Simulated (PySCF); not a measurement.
Geometry relaxation of H2O

- system: H2O
- method: RKS PBE0-D4/def2-TZVP, density fitting (PySCF 2.14.0)

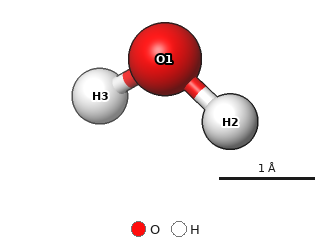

*The starting structure (ball-and-stick view, seen at a tilt; atoms are numbered from 1 in the order of the input).*

Bond lengths as drawn: H–O 0.97 Å.

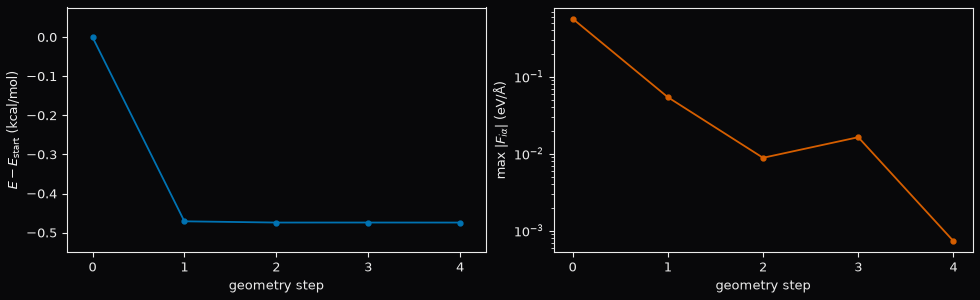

*Progress of the relaxation, step by step (the first geometry is step 0 here and step 1 in the log).*

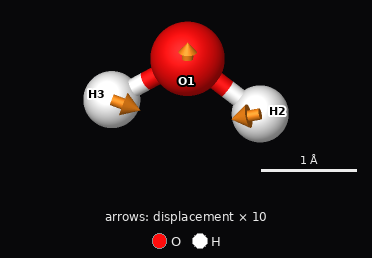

*The starting structure with the displacements as orange arrows, magnified 10 times (ball-and-stick view, seen at a tilt). The two geometries are laid on each other by the best rigid fit.*

The largest moves after the best rigid fit, 0.032 Å, are those of H2 and H3. Largest moves by element: H 0.032 Å, O 0.019 Å. Among the contacts that change: O1–H2 0.967 → 0.960 Å. Among the angles that change: H2–O1–H3 109.9° → 105.1°. After 4 geometry steps the energy has fallen by 0.47 kcal/mol. Largest force component: 0.57 eV/Å at the start, 0.00073 eV/Å at the end. (Atoms are counted from 1 in the order of the input.)

These pictures come from the run below.

## Input
```python
import json, numpy as np
from pyscf import gto, scf, dft, mp, cc
EV, BOHR = 27.211386245988, 0.529177210903
mol = gto.M(atom="""
O -0.172558 -1.013156 0.854796
H -0.286086 -1.616878 0.107517
H -0.942728 -1.062579 1.439110
""", basis="def2-tzvp", charge=0, spin=0, max_memory=7225, verbose=0)
def mean_field(mol, dm=None):
    mf = dft.RKS(mol, xc="pbe0").density_fit()
    mf.conv_tol = 1e-9; mf.grids.level = 4
    mf.kernel(dm0=dm)
    if not mf.converged: mf = mf.newton().run(mf.mo_coeff, mf.mo_occ)
    assert mf.converged
    return mf
def d4(mol):
    from pyscf.dispersion.dftd4 import DFTD4Dispersion
    real = gto.M(atom=[(mol.atom_pure_symbol(i), mol.atom_coord(i)) for i in range(3)], unit='B', charge=mol.charge, spin=None, basis='def2-svp', verbose=0)
    r = DFTD4Dispersion(real, xc="pbe0", atm=True).get_dispersion(grad=True); return r["energy"], r["gradient"]
def energy_and_gradient(mol, dm=None):
    mf = mean_field(mol, dm); e, g = d4(mol)
    return mf, (mf.e_tot + e) * EV, (mf.nuc_grad_method().kernel()[:3] + g) * EV / BOHR
out = {}
# rational-function steps on a BFGS-updated Hessian; the first Hessian (eV/A^2) comes from GFN2-xTB
H = np.load("h0.npy"); x = mol.atom_coords(unit="A").ravel(); dm = old = None; trust = 0.2; steps = []
for it in range(90):
    mol.set_geom_(x.reshape(-1, 3), unit="A"); mf, e, g = energy_and_gradient(mol, dm); g = g.ravel(); dm = mf.make_rdm1()
    print(f"relax step {it + 1}: E = {e:.6f} eV, largest force component {abs(g).max():.4f} eV/A", flush=True); steps.append([e, x.reshape(-1, 3).tolist(), (-g).reshape(-1, 3).tolist()])
    if abs(g).max() < 0.008: out['converged'] = True; break
    if old is not None:
        s, z = x - old[0], g - old[1]
        if s @ z > 1e-8: H = H + np.outer(z, z) / (s @ z) - np.outer(H @ s, H @ s) / (s @ H @ s)
        trust = max(0.03, trust / 2) if e > old[2] + 1e-4 else min(0.35, trust * 1.3)
    w, V = np.linalg.eigh(H); w = np.maximum(abs(w), 0.08); f = V.T @ g; M = np.diag(np.append(w, 0.0)); M[-1, :-1] = M[:-1, -1] = f
    dx = V @ (-f / (w - np.linalg.eigvalsh(M)[0])); big = np.linalg.norm(dx.reshape(-1, 3), axis=1).max(); dx *= min(1, trust / big)
    old = (x, g, e); x = x + dx
out.update(energy=e, forces=steps[-1][2], positions=steps[-1][1], steps=steps)
out['s2'] = mf.spin_square()[0]; out['nelec'] = mol.nelec
print(f"Total energy {out['energy']:.6f} eV, <S^2> {out['s2']:.4f}")
json.dump(out, open("out.json", "w"), default=float)
```

Run as:
```bash
OMP_NUM_THREADS=4 python run.py
```

## The program's output
```
relax step 1: E = -2078.317465 eV, largest force component 0.5697 eV/A
relax step 2: E = -2078.337887 eV, largest force component 0.0543 eV/A
relax step 3: E = -2078.338024 eV, largest force component 0.0089 eV/A
relax step 4: E = -2078.338022 eV, largest force component 0.0164 eV/A
relax step 5: E = -2078.338025 eV, largest force component 0.0007 eV/A
Total energy -2078.338025 eV, <S^2> 0.0000
```

## Trajectory as extended XYZ (Å, eV, eV/Å), 5 frames, from step=1 to step=5
```
3
Properties=species:S:1:pos:R:3:forces:R:3 step=1 energy=-2078.31747
O    -0.1726   -1.0132    0.8548   -0.0083   0.0113   0.0228
H    -0.2861   -1.6169    0.1075   -0.2792   0.2218   0.5469
H    -0.9427   -1.0626    1.4391    0.2875  -0.2332  -0.5697
3
Properties=species:S:1:pos:R:3:forces:R:3 step=2 energy=-2078.33789
O    -0.1568   -1.0012    0.8580    0.0213   0.0115  -0.0020
H    -0.3079   -1.6112    0.1339    0.0178  -0.0266  -0.0523
H    -0.9368   -1.0801    1.4096   -0.0391   0.0151   0.0543
3
Properties=species:S:1:pos:R:3:forces:R:3 step=3 energy=-2078.33802
O    -0.1582   -1.0013    0.8587   -0.0088   0.0010   0.0089
H    -0.3044   -1.6105    0.1320    0.0001  -0.0024  -0.0034
H    -0.9391   -1.0805    1.4111    0.0087   0.0014  -0.0054
3
Properties=species:S:1:pos:R:3:forces:R:3 step=4 energy=-2078.33802
O    -0.1578   -1.0018    0.8573    0.0087  -0.0064  -0.0164
H    -0.3080   -1.6125    0.1323    0.0013   0.0079   0.0100
H    -0.9364   -1.0777    1.4126   -0.0101  -0.0015   0.0064
3
Properties=species:S:1:pos:R:3:forces:R:3 step=5 energy=-2078.33803
O    -0.1583   -1.0013    0.8583    0.0007   0.0007   0.0004
H    -0.3058   -1.6111    0.1323   -0.0003  -0.0006  -0.0006
H    -0.9382   -1.0794    1.4118   -0.0005  -0.0001   0.0002
```

## Summary

```csv
quantity,value
outcome,converged
total energy,−2078.3380 eV
largest force (length of the vector) at the end,0.001 eV/Å
hardware,"4 threads of INTEL XEON PLATINUM @ 2.10GHz, 23 GiB of memory available, shared host"
wall time,3.1 s (CPU time 9 s)
peak memory,0.43 GiB
```

Hardware used: 4 threads of Intel Xeon Platinum 8581C. The machine was shared with other jobs.
